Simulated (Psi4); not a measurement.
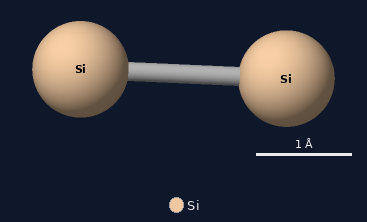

*The structure as given in the input (ball-and-stick view, seen at a tilt).*

Bond lengths as drawn: Si–Si 2.17 Å.

# Optimise calculation, with input and output: Si$_{2}$

System: Si$_{2}$ (disilicon), multiplicity 3, SMILES [Si]=[Si].
Method: SVWN-RPA/3-21G, UKS (Psi4 1.11).

The run did not end well. The geometry comes from this level: GFN2-xTB (4 decimals).

**Input file (run_ase.py)**
```python
import numpy as np
from ase.calculators.psi4 import Psi4
from ase.io import read
from ase.optimize import BFGSLineSearch

atoms = read('si2.sdf')
calc = Psi4(atoms=atoms, method='svwn', basis='3-21G', memory='1600MB', num_threads=1, charge=0, multiplicity=3, label='si2', reference='uks')
atoms.calc = calc

opt = BFGSLineSearch(atoms)
done = opt.run(fmax=0.02, steps=60)
print('converged:', done)
for s, p in zip(atoms.symbols, atoms.positions):
    print(f'{s:2s} {p[0]:12.6f} {p[1]:12.6f} {p[2]:12.6f}')
```

**File si2.sdf**
```

     RDKit          3D

  2  1  0  0  0  0  0  0  0  0999 V2000
    0.0000    0.0000    0.0000 Si  0  0  0  0  0  1  0  0  0  0  0  0
    0.0000    0.0000    2.1742 Si  0  0  0  0  0  1  0  0  0  0  0  0
  2  1  1  0
M  RAD  2   1   2   2   2
M  END
$$$$
```

Run on 1 thread of Intel Xeon @ 2.90GHz (Ice Lake), 192 GiB of memory available, shared host.

Command:
```bash
python run_ase.py
```

**Log**
```
gradient() will perform analytic gradient computation.

   => Loading Basis Set <=

    Name: 3-21G
    Role: ORBITAL
    Keyword: BASIS

         ---------------------------------------------------------
                                   SCF
                              UKS Reference
                        1 Threads,   1525 MiB Core
         ---------------------------------------------------------

  ==> Geometry <==

    Molecular point group: c1
    Full point group: D_inf_h

    Geometry (in Angstrom), charge = 0, multiplicity = 3:

       Center              X                  Y                   Z               Mass
    ------------   -----------------  -----------------  -----------------  -----------------
         SI           0.000000000000     0.000000000000    -1.087100000000    27.976926534650
         SI           0.000000000000     0.000000000000     1.087100000000    27.976926534650

  Running in c1 symmetry.

  Rotational constants: A = ************  B =      0.25493  C =      0.25493 [cm^-1]
  Rotational constants: A = ************  B =   7642.72459  C =   7642.72459 [MHz]
  Nuclear repulsion =   47.704320343721832

  Charge       = 0
  Multiplicity = 3
  Electrons    = 28
  Nalpha       = 15
  Nbeta        = 13

  ==> Algorithm <==

  SCF Algorithm Type is DF.
  DIIS enabled.
  MOM disabled.
  Fractional occupation disabled.
  Guess Type is SAD.
  Energy threshold   = 1.00e-08
  Density threshold  = 1.00e-08
  Integral threshold = 1.00e-12

  ==> Primary Basis <==

  Basis Set: 3-21G
    Blend: 3-21G
    Number of shells: 14
    Number of basis functions: 26
    Number of Cartesian functions: 26
    Spherical Harmonics?: false
    Max angular momentum: 1

  ==> DFT Potential <==

   => LibXC <=

    Version 7.1.2

   => Composite Functional: SVWN <=

    Slater exchange
    Vosko, Wilk & Nusair (VWN5_RPA)

    Deriv               =              1
    GGA                 =          FALSE
    Meta                =          FALSE

    Exchange Hybrid     =          FALSE
    MP2 Hybrid          =          FALSE

   => Exchange Functionals <=

    1.0000         XC_LDA_X

   => Correlation Functionals <=

    1.0000   XC_LDA_C_VWN_RPA

   => LibXC Density Thresholds  <==

    XC_LDA_C_VWN_RPA:  1.00E-15
    XC_LDA_X:  1.00E-15

   => Molecular Quadrature <=

    Radial Scheme          =       TREUTLER
    Pruning Scheme         =           NONE
    Nuclear Scheme         =       TREUTLER

    Blocking Scheme        =         OCTREE
    BS radius alpha        =              1
    Pruning alpha          =              1
    Radial Points          =             75
    Spherical Points       =            302
    Total Points           =          40872
    Total Blocks           =            376
    Max Points             =            253
    Max Functions          =             25
    Weights Tolerance      =       1.00E-15

   => Loading Basis Set <=

    Name: (3-21G AUX)
    Role: JKFIT
    Keyword: DF_BASIS_SCF

  ==> Integral Setup <==

  DFHelper Memory: AOs need 0.002 GiB; user supplied 1.111 GiB.
  SCF_SUBTYPE=INCORE selected. In-core MEM_DF algorithm will be used.
  Using in-core AOs.

  ==> MemDFJK: Density-Fitted J/K Matrices <==

    J tasked:                   Yes
    K tasked:                    No
    wK tasked:                   No
    Memory [MiB]:              1138
    Algorithm:                 Core
    Schwarz Cutoff:           1E-12
    Mask sparsity (%):       2.6627
    Fitting Condition:        1E-10

   => Auxiliary Basis Set <=

  Basis Set: (3-21G AUX)
    Blend: DEF2-UNIVERSAL-JKFIT
    Number of shells: 76
    Number of basis functions: 310
    Number of Cartesian functions: 310
    Spherical Harmonics?: false
    Max angular momentum: 4

  Cached 100.0% of DFT collocation blocks in 0.006 [GiB].

  Minimum eigenvalue in the overlap matrix is 2.2792842133E-02.
  Reciprocal condition number of the overlap matrix is 7.2118010862E-03.
    Using symmetric orthogonalization.

  ==> Pre-Iterations <==

  SCF Guess: Superposition of Atomic Densities via on-the-fly atomic UHF (no occupation information).

   -------------------------
    Irrep   Nso     Nmo
   -------------------------
     A         26      26
   -------------------------
    Total      26      26
   -------------------------

  ==> Iterations <==

                           Total Energy        Delta E     RMS |[F,P]|

   @DF-UKS iter SAD:  -573.73347161036418   -5.73733e+02   0.00000e+00
   @DF-UKS iter   1:  -574.01076673698583   -2.77295e-01   7.69666e-03 DIIS/ADIIS
   @DF-UKS iter   2:  -574.04213237420925   -3.13656e-02   5.22839e-03 DIIS/ADIIS
   @DF-UKS iter   3:  -574.05746847134048   -1.53361e-02   6.02382e-04 DIIS/ADIIS
   @DF-UKS iter   4:  -574.05780195571060   -3.33484e-04   2.78469e-04 DIIS/ADIIS
   @DF-UKS iter   5:  -574.05784691357826   -4.49579e-05   1.52100e-04 DIIS/ADIIS
   @DF-UKS iter   6:  -574.05784897062176   -2.05704e-06   1.41828e-04 DIIS/ADIIS
   @DF-UKS iter   7:  -574.05785378770713   -4.81709e-06   1.16337e-04 DIIS/ADIIS
   @DF-UKS iter   8:  -574.05784719079099    6.59692e-06   1.51037e-04 DIIS/ADIIS
   @DF-UKS iter   9:  -574.05784371497930    3.47581e-06   1.66449e-04 DIIS/ADIIS
[... 81 lines of further cycles ...]
   @DF-UKS iter  91:  -574.05784957967023   -2.00336e-05   1.39451e-04 DIIS/ADIIS
   @DF-UKS iter  92:  -574.05784031445569    9.26521e-06   1.80319e-04 DIIS/ADIIS
   @DF-UKS iter  93:  -574.05784156166465   -1.24721e-06   1.75395e-04 DIIS/ADIIS
   @DF-UKS iter  94:  -574.05784822366650   -6.66200e-06   1.46210e-04 DIIS/ADIIS
   @DF-UKS iter  95:  -574.05784789198128    3.31685e-07   1.47744e-04 DIIS/ADIIS
   @DF-UKS iter  96:  -574.05784987089578   -1.97891e-06   1.37998e-04 DIIS/ADIIS
   @DF-UKS iter  97:  -574.05785260323921   -2.73234e-06   1.23328e-04 DIIS/ADIIS
   @DF-UKS iter  98:  -574.05784613438584    6.46885e-06   1.55883e-04 DIIS/ADIIS
   @DF-UKS iter  99:  -574.05784240261494    3.73177e-06   1.71914e-04 DIIS/ADIIS
   @DF-UKS iter 100:  -574.05784309386331   -6.91248e-07   1.69055e-04 DIIS/ADIIS

PsiException: Could not converge SCF iterations in 100 iterations.

  Failed to converge.
```

**Outcome**

- outcome: not converged
- wall time: 6.9 s
- peak memory: 0.2 GiB

The run did not converge: “psi4.driver.p4util.exceptions.SCFConvergenceError: Could not converge SCF iterations in 100 iterations.” Its last values are not results.
